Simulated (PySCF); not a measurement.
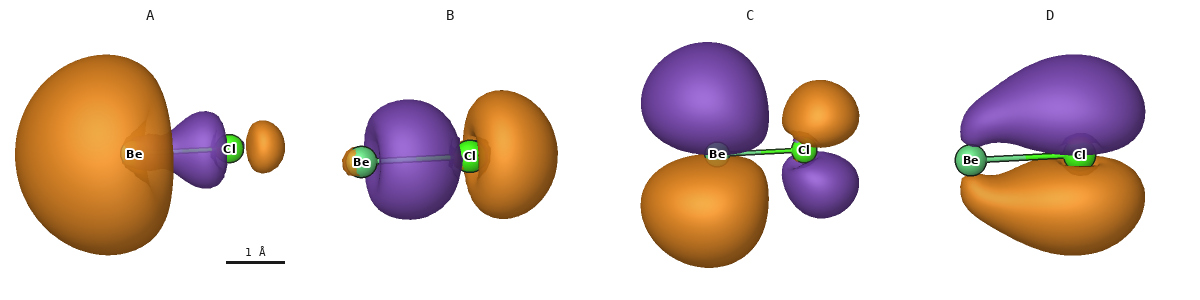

BeCl (charge +1). Four frontier orbitals, each drawn at the value that holds 80 % of its norm (orange and purple are the two phases), in no order; of a degenerate pair one member is drawn.

All numbers below come from PySCF, PBE0/pcseg-2, non-relativistic, at a bond length of 1.717 Å.

**Name the orbitals and rank them from lowest to highest energy.**

Orbital B: σ, occupied, −18.13 eV; mainly on Cl (75 %).
Orbital D: π, occupied, −16.14 eV; mainly on Cl (90 %).
Orbital A: σ, empty, −10.55 eV; mainly on Be (100 %).
Orbital C: π, empty, −7.21 eV; mainly on Be (90 %).
